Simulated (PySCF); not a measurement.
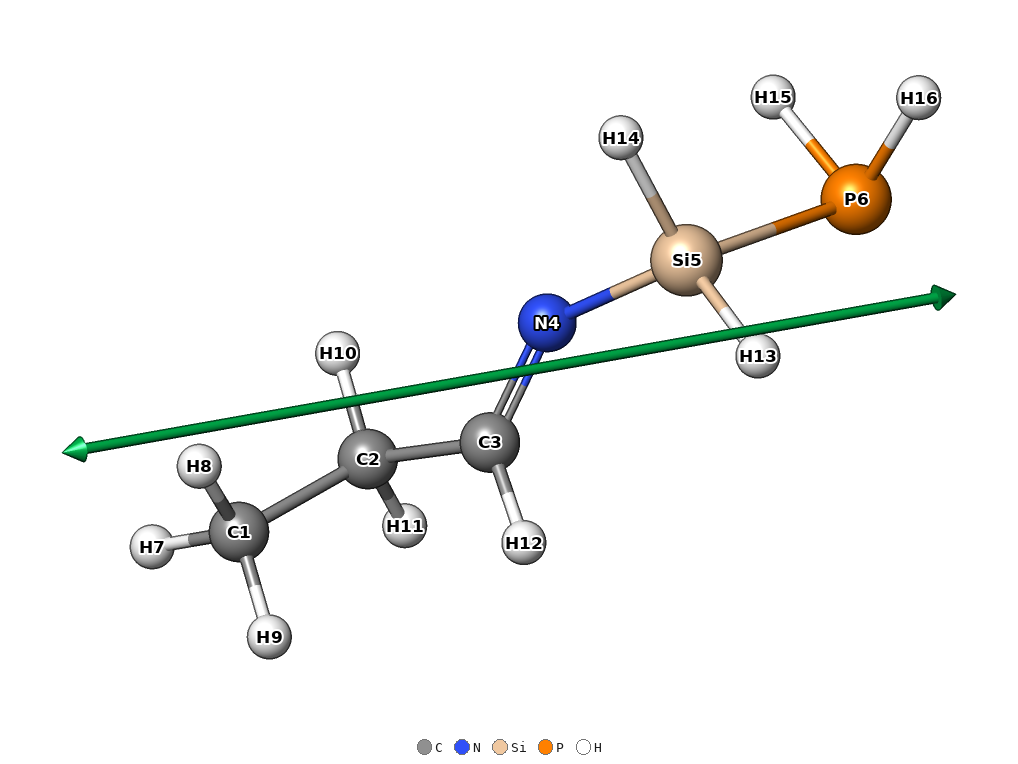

The double arrow shows the direction of the transition dipole to excited singlet state 4 (its length means nothing). The computed structure is the end point of a GFN2-xTB optimisation. No frequency run is at hand to confirm it as a minimum. Level of theory: TDDFT CAM-B3LYP/def2-SVPD, vertical, gas phase, core orbitals frozen in the response (PySCF 2.14.0).

Question. Where does the transition lie, and how strong is it?

Answer. 6.58 eV (188 nm), oscillator strength 0.15, of mixed character, with the largest part HOMO−1 → LUMO+1 (weight 0.40); transition dipole 2.42 D.

The geometry is semi-empirical. Around P, Si such bond lengths and angles can be off by a tenth of an ångström or more and by several degrees, and values that hang on the shape move with them.

Timing: the TDDFT CAM-B3LYP/def2-SVPD run behind this (16 atoms in its input) took 46 s of wall time on one thread of Arm Neoverse V1, with a peak memory of 0.95 GiB. The host was shared with other jobs, which can slow a run.
